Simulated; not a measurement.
# linear Be chain: one chain at several levels of theory, part 2 of 3

Aim: how far do the period, the moment and the conductance of the linear Be chain depend on the functional, the datasets and spin-orbit coupling, and at what cost?

DFT PBE, plane waves, PAW; relaxation of a chain's period (the session's first sound run).

So far. Step 2 (Relaxation of atoms and period, level PBE, cutoff 420 …): The cell's length comes to 2.156 Å with no moment. That is +21 % against the start, more than a small adjustment.

## 3. The wire at its relaxed period, level PBE, k-mesh 1×1×38

This step: DFT PBE, plane waves, PAW; channels and complex bands of a perfect chain.

At the relaxed period the Bloch states of the perfect chain are found at each energy: those that move forward count the open channels, and those that decay describe how a disturbance dies away inside the wire itself. An energy step of 0.035 eV is under the 0.039 eV that the program asks for its thermal average at 300 K.

Contents of input.yaml:

```yaml
crystal:
  lattice:
    - [7.5, 0.0, 0.0]
    - [0.0, 7.5, 0.0]
    - [0.0, 0.0, 2.1555388428]
  atoms:
    - { symbol: Be, position: [0.5, 0.5, 0.0] }
kpoints:
  mp_grid: { grid: [1, 1, 38] }
  band_path: { path: ["Γ", Z], npoints: 60 }
scf:
  occupations: { method: fermi_dirac, width: 0.05 }
hamiltonian:
  xc: pbe
output:
  transmission:
    e_range: [-2, 2]
    de: 0.035
    kmesh: [1, 1]
    reduced_basis: true
    leads: [[0, 0]]
  dos: { projected: true, e_range: [-6, 4] }
  write_potential: true
  write_density: true
  volumetric_format: npy
  elf: true
```

Launch:

```
> dft run input.yaml --threads 4 --pin off --max-ram 8192MiB --backend cpu --events-out ev --progress --plain --runs-dir out
```

Numbers of over 12 decimals in the logs are rounded to 6 here.

What it wrote:

```text
[...]
Crystal: 1 atoms, lattice volume = 121.249 Å³
Basis set: ecut = 420 eV, 2351 PW (Γ)
Bands: 5, of which v1, the nominal top of the filled ones, is band 1 counted from 1 (0 counted from 0)
Symmetry: 16 space group operations
[...]
k-points: 20 of 38
[...]
SCF iter   1: F=—  HF=-90.395913 eV  |F-HF|=—  |Δ(HF+E_count)|=         —  Δρ=4.44e-3  dr2=4.25e-2  ethr=1.77e-3  ⟨swp⟩=5.2  Hψ=1087  notcnv=0
[...]
SCF iter   6: F=-90.385003 eV  HF=-90.385003 eV  |F-HF|=8.23e-10  |Δ(HF+E_count)|=   6.18e-8  Δρ=9.66e-7  dr2=1.73e-9  ethr=5.00e-9  ⟨swp⟩=3.4  Hψ=470  notcnv=0
SCF 1 converged in 6 iterations: F = -90.385003 eV  dr2 = 1.73e-9
[...]
NSCF: frozen V_eff on 61 k-points
transmission: 3 of 18 steps passed
transmission: 6 of 18 steps passed
[...]
transmission: 18 of 18 steps passed
WARN: The output density's exchange-correlation potential varies sharply where the density is thin. Do not read a vacuum level from v_tot or v_xc, or from such a field of the output density. On a cell that repeats whose density bears no net charge and no dipole along the vacuum's axis use v_es (v_loc + v_h of the components); under efield.dipole_correction with no amplitude use v_es + v_field, which holds any externa [...]
Second SCF, for the conductance: iteration 1, dr2 1.645e-5 eV
Second SCF, for the conductance: iteration 2, dr2 1.527e-6 eV
Second SCF, for the conductance: iteration 3, dr2 1.948e-8 eV
transmission: 3 of 18 steps passed
transmission: 6 of 18 steps passed
[...]
transmission: 18 of 18 steps passed
SCF converged after 6 iterations
Free energy (F): -90.385003 eV
[...]
Internal energy: -90.383403 eV  (E = F + TS)
E sigma→0 (E₀):  -90.384203 eV
Entropy (-TS):   -0.001600 eV (-1.600 meV/atom)
Fermi energy:    -2.366665 eV
[...]
--- Band table (eV; the first three rows and the last of 20) ---
[...]
--- Transmission ---
  basis      : 497 plane waves across, 3 finite elements along
  points     : 1, standing for a mesh of 1 x 1
  filling    : by a second SCF (3 iterations) under fermi_dirac of width 0.025852 eV on a mesh of 1 x 1 x 49, whose Fermi level is -2.344933 eV
  energies   : 115 from -2.000000 to 1.990000 eV about the Fermi level, 0.035000 eV apart; the leads are filled to 0.000000 eV, and channels, transmission and decay are at -0.005000 eV
  crystal 0  : Be1, at the sites [0, 0], period 2.1555 Å: whole cells are its period
    offset         : up to 0.0000 Å between an atom of the period and one for which it stands
    filled         : 0.1 meV over the level at which it is neutral
    channels       : 0.000000e0 a spin
    conductance    : 1.9499e11 S/m² at 300 K; may be off by some 0.4 % by where its bands' edges are placed, 0.1 % from the distance to neutral
    slowest decay  : 0.1316 /Å at (0.0000, 0.0000)
```

Wall time 17 s (4 threads of Intel Xeon 6975P-C (Granite Rapids), shared host); peak memory 0.43 GiB.

Numbers from this step:

```yaml
channels_at_the_energy_nearest_the_fermi_level_one_spin: 0
conductance_of_the_lead_as_this_run_defines_it: 0.001416 G₀
slowest_decay_in_the_lead_at_the_energy_nearest_the_fermi_level: 0.1316 Å⁻¹
band_gap: 0.3979 eV
```

Table of open channels of the lead, one spin by energy, zero at the Fermi level:

```csv
energy (eV),"open channels of the lead, one spin"
-2.0000,1
-1.7550,1
-1.5100,1
-1.2650,1
-0.9850,1
-0.7400,1
-0.4950,1
-0.2500,1
-0.0050,0
0.2400,2
0.4850,2
0.7650,2
1.0100,2
1.2550,2
1.5000,2
1.7450,2
```

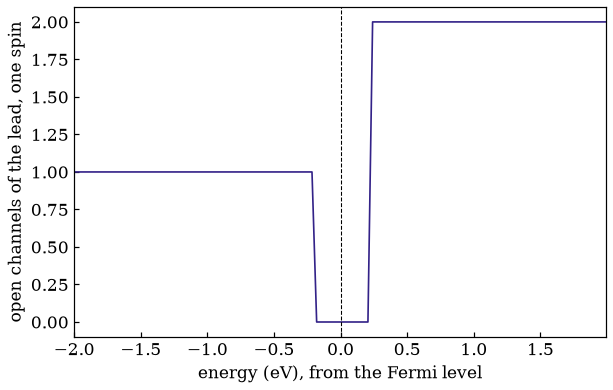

Open channels of the lead, one spin, plotted against energy.

The slowest values at each energy, most degenerate partners merged, listed up to 1.5 1/Å. Im kz of the slowest decaying states against energy, zero at the Fermi level:

```csv
energy (eV),decay 1 (Å⁻¹),decay 2 (Å⁻¹),decay 3 (Å⁻¹),decay 4 (Å⁻¹)
-2.000,0.772,1.12,1.25,1.41
-1.510,0.681,1.06,1.20,1.37
-0.985,0.568,0.993,1.14,1.32
-0.495,0.437,0.922,1.08,1.27
-0.005,0.132,0.242,0.845,1.02
0.485,0.237,0.761,0.951,1.16
1.010,0.290,0.658,0.876,1.10
1.500,0.316,0.545,0.799,1.04
```

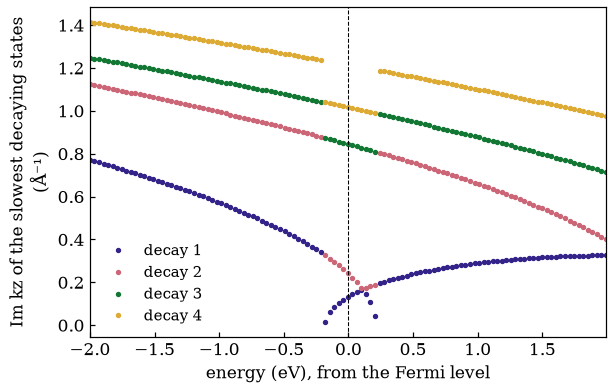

Im kz of the slowest decaying states against energy.

Electronic bands along the path, in eV, zero at the Fermi level; v1 is the highest filled band, c1 the lowest empty one:

```csv
point,v1,c1,c2,c3,c4
Γ,-3.99,0.23,0.23,2.58,3.95
Z,-0.17,4.74,6.70,6.70,9.65
```

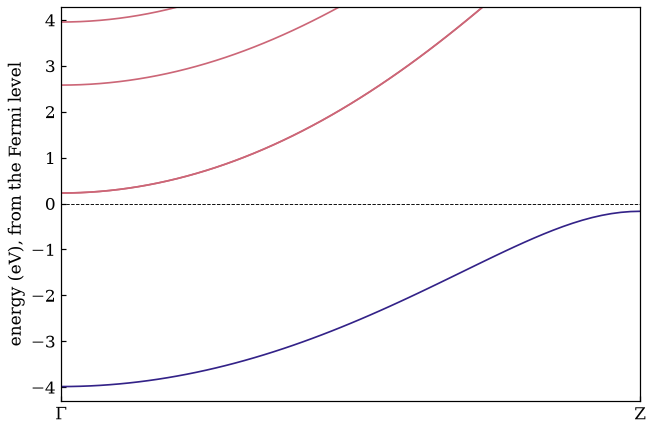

Electronic bands along the path; lines of filled and empty bands in two colours.

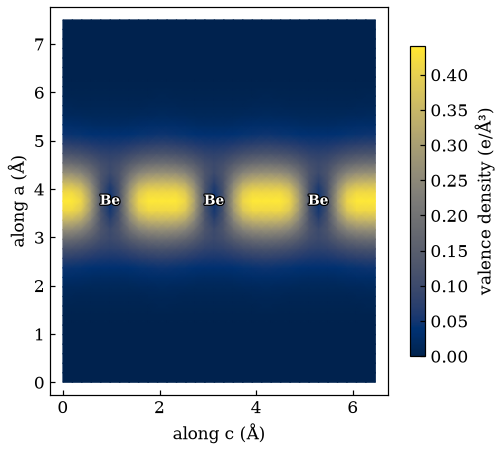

Valence density in the ca plane at fractional y = 0.500, with atoms of Be within 0.2 Å of it. It is the smooth field of the valence electrons, not physical close to the nuclei. The map starts off the cell's origin, so that atoms lie inside it.

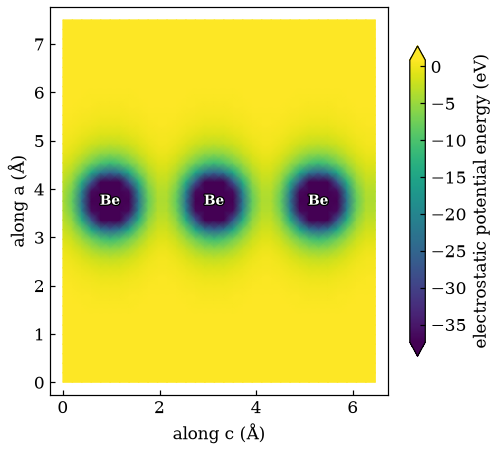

Electrostatic potential energy in the ca plane at fractional y = 0.500, with atoms of Be within 0.2 Å of it. With pseudopotentials it is smooth inside the atoms' cores, unlike the true potential. The map starts off the cell's origin, so that atoms lie inside it.

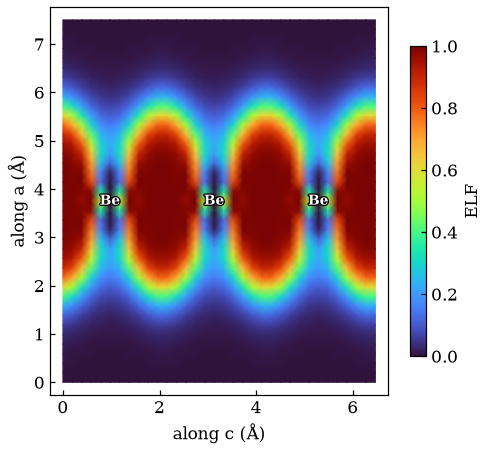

ELF in the ca plane at fractional y = 0.500, with atoms of Be within 0.2 Å of it. It is the smooth field of the valence electrons, not physical close to the nuclei. The map starts off the cell's origin, so that atoms lie inside it.

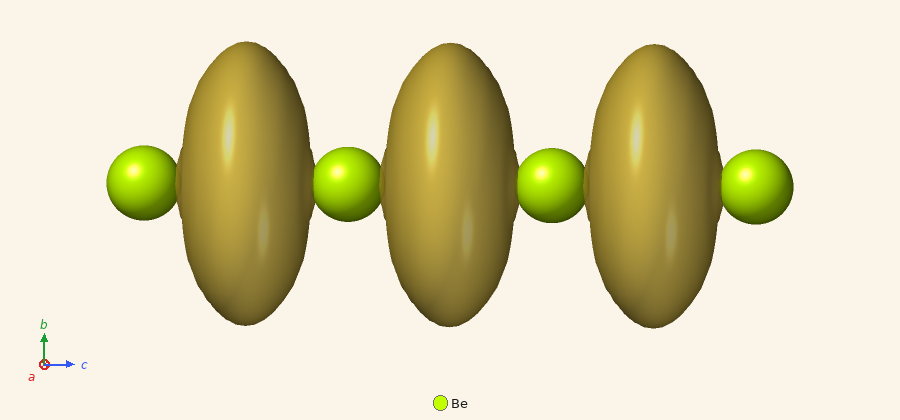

Surface of ELF = 0.85. 1×1×3 cells are drawn.

By hand: the program gives 1.9499 × 10^11 S/m² over the cell's cross-section of 56.25 Å² = 5.625 × 10^-19 m², so one cell conducts 1.097 × 10^-7 S. Divided by G0 = 2e²/h = 7.748 × 10^-5 S this is 0.00142 G0, a resistance of 9117 kΩ.

At the computed energy nearest the Fermi level there are 0 channels a spin, and the thermal average gives 0.00142 G₀; the gap is 0.40 eV.

## 4. Relaxation of atoms and period

This step: DFT PBEsol, plane waves, PAW; relaxation of a chain's period.

The relaxation is repeated under another functional. PBEsol weakens PBE's gradient terms and usually lands between LDA and PBE.

Contents of input.yaml:

```yaml
crystal:
  lattice:
    - [7.5, 0.0, 0.0]
    - [0.0, 7.5, 0.0]
    - [0.0, 0.0, 1.7856]
  atoms:
    - { symbol: Be, position: [0.5, 0.5, 0.0], spin: 0.5 }
magnetization:
  spin_polarized: true
kpoints:
  mp_grid: { grid: [1, 1, 45] }
scf:
  occupations: { method: fermi_dirac, width: 0.05 }
hamiltonian:
  xc: pbesol
relax:
  cell: { fix: [a, b, alpha, beta, gamma] }
  max_steps: 60
```

What it wrote:

```text
[...]
Crystal: 1 atoms, lattice volume = 100.440 Å³
Basis set: ecut = 420 eV, 1925 PW (Γ), exchange–correlation on 108×108×24 points (8 copies of the dense FFT grid, shifted against one another)
Bands: 6, of which v1, the nominal top of the filled ones, is band 1 counted from 1 (0 counted from 0)
Symmetry: 16 space group operations
[...]
-0.087937       0.000000       0.000000
        0.000000      -0.087937       0.000000
        0.000000       0.000000       0.006503
  P = ⅓ Tr σ = -0.0565 GPa (-0.565 kbar)
--- Relaxed structure (7 steps of the walk, 7 accepted, 2 SCFs on fresh bases) ---
[...]
cell:  # Å, volume = 121.5069 Å³
    - [7.5, 0.0, 0.0]
    - [0.0, 7.5, 0.0]
    - [0.0, 0.0, 2.160123]
  atoms:
    - { symbol: Be, position: [0.5, 0.5, 0.0] }
[key lines of the parts left out:]
SCF converged after 3 iterations
Magnetization: -0.0000 μB (1.0000 up, 1.0000 down)
Free energy (F): -87.766080 eV
Fermi energy:    -2.361648 eV
```

Elapsed: 8.3 s, on 4 threads; peak memory 0.36 GiB.

Step by step:

```csv
step,energy less that of the first step (eV),largest force component (eV/Å),pressure (GPa),volume (Å³)
1,0.0000,0.0000,3.30,100.44
2,-0.2506,0.0000,2.20,105.34
3,-0.4140,0.0000,1.36,110.23
4,-0.5140,0.0000,0.67,115.25
5,-0.5527,0.0000,0.06,120.28
6,-0.5539,0.0000,-0.05,121.26
7*,-0.5560,0.0000,-0.03,121.26
8,-0.5561,0.0000,-0.06,121.51
9*,-0.5561,0.0000,-0.06,121.51
```

Relaxation steps marked * repeat the geometry before them on a plane-wave basis chosen anew for their cell, so energy and pressure can jump there.

```csv
cell as run,before,after,change
c (Å),1.786,2.160,+21.0 %
```

The relaxed structure:

```cif
data_structure
_symmetry_space_group_name_H-M 'P 1'
_symmetry_Int_Tables_number 1
_cell_length_a 7.5000
_cell_length_b 7.5000
_cell_length_c 2.1601
_cell_angle_alpha 90.000
_cell_angle_beta 90.000
_cell_angle_gamma 90.000
_cell_volume 121.51
loop_
_atom_site_label
_atom_site_type_symbol
_atom_site_fract_x
_atom_site_fract_y
_atom_site_fract_z
_atom_site_occupancy
Be1 Be 0.50000 0.50000 0.00000 1
```

The cell's length comes to 2.160 Å, +0.2 % against the first run, with no moment. That is +21 % against the start, more than a small adjustment.

The cell grew by 21.0 % in its periodic edges.

## 5. The wire at its relaxed period, level PBEsol, k-mesh 1×1×38

This step: DFT PBEsol, plane waves, PAW; channels and complex bands of a perfect chain.

The channels are counted again under PBEsol, at the period that it gave.

Contents of input.yaml:

```yaml
crystal:
  lattice:
    - [7.5, 0.0, 0.0]
    - [0.0, 7.5, 0.0]
    - [0.0, 0.0, 2.1601234988]
  atoms:
    - { symbol: Be, position: [0.5, 0.5, 0.0] }
kpoints:
  mp_grid: { grid: [1, 1, 38] }
  band_path: { path: ["Γ", Z], npoints: 60 }
scf:
  occupations: { method: fermi_dirac, width: 0.05 }
hamiltonian:
  xc: pbesol
output:
  transmission:
    e_range: [-2, 2]
    de: 0.035
    kmesh: [1, 1]
    reduced_basis: true
    leads: [[0, 0]]
  dos: { projected: true, e_range: [-6, 4] }
```

What it wrote:

```text
[...]
Crystal: 1 atoms, lattice volume = 121.507 Å³
Basis set: ecut = 420 eV, 2383 PW (Γ)
Bands: 5, of which v1, the nominal top of the filled ones, is band 1 counted from 1 (0 counted from 0)
Symmetry: 16 space group operations
[...]
k-points: 20 of 38
[...]
--- Band table (eV; the first three rows and the last of 20) ---
[...]
--- Transmission ---
  basis      : 497 plane waves across, 3 finite elements along
  points     : 1, standing for a mesh of 1 x 1
[...]
crystal 0  : Be1, at the sites [0, 0], period 2.1601 Å: whole cells are its period
[...]
filled         : 0.0 meV over the level at which it is neutral
    channels       : 0.000000e0 a spin
[...]
slowest decay  : 0.1187 /Å at (0.0000, 0.0000)
[key lines of the parts left out:]
SCF converged after 6 iterations
Free energy (F): -87.766127 eV
Fermi energy:    -2.361890 eV
```

Wall time 17 s (4 threads); peak memory 0.42 GiB.

The open channels of the lead, one spin by energy, zero at the Fermi level:

```csv
energy (eV),"open channels of the lead, one spin"
-2.000,1
-1.790,1
-1.615,1
-1.405,1
-1.195,1
-0.985,1
-0.810,1
-0.600,1
-0.390,1
-0.215,1
-0.005,0
0.205,2
0.415,2
0.590,2
0.800,2
1.010,2
1.185,2
1.395,2
1.605,2
1.815,2
```

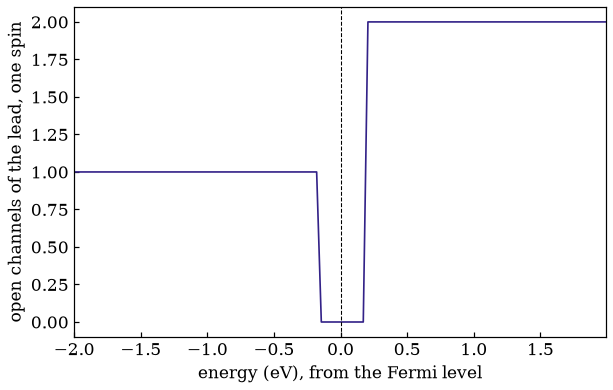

Open channels of the lead, one spin, plotted against energy.

At the computed energy nearest the Fermi level there are 0 channels a spin, and the thermal average gives 0.00450 G₀; the gap is 0.34 eV.

## 6. Relaxation of atoms and period

This step: DFT LDA, plane waves, PAW; relaxation of a chain's period.

The relaxation is repeated under another functional. LDA has no gradient terms and tends to overbind, so it marks the short end of the likely bond lengths.

Contents of input.yaml:

```yaml
crystal:
  lattice:
    - [7.5, 0.0, 0.0]
    - [0.0, 7.5, 0.0]
    - [0.0, 0.0, 1.7856]
  atoms:
    - { symbol: Be, position: [0.5, 0.5, 0.0], spin: 0.5 }
magnetization:
  spin_polarized: true
kpoints:
  mp_grid: { grid: [1, 1, 45] }
scf:
  occupations: { method: fermi_dirac, width: 0.05 }
hamiltonian:
  xc: lda
relax:
  cell: { fix: [a, b, alpha, beta, gamma] }
  max_steps: 60
```

What it wrote:

```text
[...]
Crystal: 1 atoms, lattice volume = 100.440 Å³
Basis set: ecut = 420 eV, 1925 PW (Γ)
Bands: 6, of which v1, the nominal top of the filled ones, is band 1 counted from 1 (0 counted from 0)
Symmetry: 16 space group operations
[...]
k-points: 23 of 45
[...]
Starting moments: Σ|m| = 0.5 μB on 1 of 1 site
[...]
-0.091642       0.000000       0.000000
        0.000000      -0.091642       0.000000
        0.000000       0.000000       0.025479
  P = ⅓ Tr σ = -0.0526 GPa (-0.526 kbar)
--- Relaxed structure (5 steps of the walk, 5 accepted, 1 SCFs on fresh bases) ---
[...]
cell:  # Å, volume = 120.2769 Å³
    - [7.5, 0.0, 0.0]
    - [0.0, 7.5, 0.0]
    - [0.0, 0.0, 2.138256]
  atoms:
    - { symbol: Be, position: [0.5, 0.5, 0.0] }
[key lines of the parts left out:]
SCF converged after 5 iterations
Magnetization: 0.0000 μB (1.0000 up, 1.0000 down)
Free energy (F): -85.522100 eV
Fermi energy:    -2.520759 eV
```

The job ended after 5.4 s (4 threads; peak memory 0.34 GiB).

Step by step:

```csv
step,energy less that of the first step (eV),largest force component (eV/Å),pressure (GPa),volume (Å³)
1,0.0000,0.0000,3.12,100.44
2,-0.2355,0.0000,2.04,105.34
3,-0.3850,0.0000,1.21,110.23
4,-0.4711,0.0000,0.53,115.25
5,-0.4973,0.0000,-0.07,120.28
6*,-0.4995,0.0000,-0.05,120.28
```

Relaxation steps marked * repeat the geometry before them on a plane-wave basis chosen anew for their cell, so energy and pressure can jump there.

```csv
cell as run,before,after,change
c (Å),1.786,2.138,+19.8 %
```

The relaxed structure:

```
Be
1.0
     7.50000    0.00000    0.00000
     0.00000    7.50000    0.00000
     0.00000    0.00000    2.13826
Be
1
Direct
  0.50000 0.50000 0.00000
```

The cell's length comes to 2.138 Å, -0.8 % against the first run, with no moment. That is +20 % against the start, more than a small adjustment.

The cell grew by 19.8 % in its periodic edges.

## 7. The perfect wire, level LDA, k-mesh 1×1×38

This step: DFT LDA, plane waves, PAW; channels and complex bands of a perfect chain.

The channels are counted again under LDA, at the period that it gave.

Contents of input.yaml:

```yaml
crystal:
  lattice:
    - [7.5, 0.0, 0.0]
    - [0.0, 7.5, 0.0]
    - [0.0, 0.0, 2.138256]
  atoms:
    - { symbol: Be, position: [0.5, 0.5, 0.0] }
kpoints:
  mp_grid: { grid: [1, 1, 38] }
  band_path: { path: ["Γ", Z], npoints: 60 }
scf:
  occupations: { method: fermi_dirac, width: 0.05 }
hamiltonian:
  xc: lda
output:
  transmission:
    e_range: [-2, 2]
    de: 0.035
    kmesh: [1, 1]
    reduced_basis: true
    leads: [[0, 0]]
  dos: { projected: true, e_range: [-6, 4] }
```

What it wrote:

```text
[...]
Crystal: 1 atoms, lattice volume = 120.277 Å³
Basis set: ecut = 420 eV, 2351 PW (Γ)
Bands: 5, of which v1, the nominal top of the filled ones, is band 1 counted from 1 (0 counted from 0)
Symmetry: 16 space group operations
[...]
k-points: 20 of 38
[...]
--- Band table (eV; the first three rows and the last of 20) ---
[...]
--- Transmission ---
  basis      : 497 plane waves across, 3 finite elements along
  points     : 1, standing for a mesh of 1 x 1
[...]
crystal 0  : Be1, at the sites [0, 0], period 2.1383 Å: whole cells are its period
[...]
filled         : 0.0 meV over the level at which it is neutral
    channels       : 0.000000e0 a spin
[...]
slowest decay  : 0.1103 /Å at (0.0000, 0.0000)
[key lines of the parts left out:]
SCF converged after 6 iterations
Free energy (F): -85.522100 eV
Fermi energy:    -2.520902 eV
```

Wall time 14 s (4 threads); peak memory 0.4 GiB; 28 s of CPU time.

At the computed energy nearest the Fermi level there are 0 channels a spin, and the thermal average gives 0.0141 G₀; the gap is 0.29 eV.

For the conductance of the lead as this run defines it, step 3 gave 0.00142 G₀; this run, with LDA and another cell, gives 0.0141 G₀ (+895 %).

## 8. The relaxed wire

This step: DFT RPBE, plane waves, PAW; relaxation of a chain's period.

The relaxation is repeated under another functional. RPBE strengthens the exchange enhancement and tends to longer, weaker bonds than PBE.

Contents of input.yaml:

```yaml
crystal:
  lattice:
    - [7.5, 0.0, 0.0]
    - [0.0, 7.5, 0.0]
    - [0.0, 0.0, 1.7856]
  atoms:
    - { symbol: Be, position: [0.5, 0.5, 0.0], spin: 0.5 }
magnetization:
  spin_polarized: true
kpoints:
  mp_grid: { grid: [1, 1, 45] }
scf:
  occupations: { method: fermi_dirac, width: 0.05 }
hamiltonian:
  xc: rpbe
relax:
  cell: { fix: [a, b, alpha, beta, gamma] }
  max_steps: 60
```

What it wrote:

```text
[...]
Crystal: 1 atoms, lattice volume = 100.440 Å³
Basis set: ecut = 420 eV, 1925 PW (Γ), exchange–correlation on 108×108×24 points (8 copies of the dense FFT grid, shifted against one another)
Bands: 6, of which v1, the nominal top of the filled ones, is band 1 counted from 1 (0 counted from 0)
Symmetry: 16 space group operations
[...]
-0.098127      -0.000000       0.000000
       -0.000000      -0.098127       0.000000
        0.000000       0.000000       0.003358
  P = ⅓ Tr σ = -0.0643 GPa (-0.643 kbar)
--- Relaxed structure (7 steps of the walk, 7 accepted, 2 SCFs on fresh bases) ---
[...]
cell:  # Å, volume = 122.0319 Å³
    - [7.5, 0.0, 0.0]
    - [0.0, 7.5, 0.0]
    - [0.0, 0.0, 2.169456]
  atoms:
    - { symbol: Be, position: [0.5, 0.5, 0.0] }
[key lines of the parts left out:]
SCF converged after 3 iterations
Magnetization: -0.0000 μB (1.0000 up, 1.0000 down)
Free energy (F): -91.482369 eV
Fermi energy:    -2.314032 eV
```

Wall time 9.6 s (4 threads); peak memory 0.36 GiB; 18 s of CPU time.

Relaxation path:

```csv
step,energy less that of the first step (eV),largest force component (eV/Å),pressure (GPa),volume (Å³)
1,0.0000,0.0000,3.47,100.44
2,-0.2675,0.0000,2.38,105.34
3,-0.4485,0.0000,1.55,110.23
4,-0.5613,0.0000,0.75,115.25
5,-0.6063,0.0000,0.12,120.15
6,-0.6094,0.0000,-0.06,121.85
7*,-0.6116,0.0000,-0.05,121.85
8,-0.6116,0.0000,-0.06,122.03
9*,-0.6116,0.0000,-0.06,122.03
```

Relaxation steps marked * repeat the geometry before them on a plane-wave basis chosen anew for their cell, so energy and pressure can jump there.

```csv
cell as run,before,after,change
c (Å),1.786,2.169,+21.5 %
```

Final coordinates:

```xyz
1
Lattice="7.5000 0.0000 0.0000 0.0000 7.5000 0.0000 0.0000 0.0000 2.1695" Properties=species:S:1:pos:R:3
Be    3.7500    3.7500    0.0000
```

The cell's length comes to 2.169 Å, +0.6 % against the first run, with no moment. That is +21 % against the start, more than a small adjustment.

The cell grew by 21.5 % in its periodic edges.

(Continued in part 3 of 3.)

[Logs are printed without paths, hosts, clocks, repeated set-up lines and the standing remarks that a program may print on its own settings, such as how far it seeks lower states.]

[Hosts, paths, dates, database ids (printed as entryN), source tags and the programs' standing remarks are cut or masked in the printed files.]
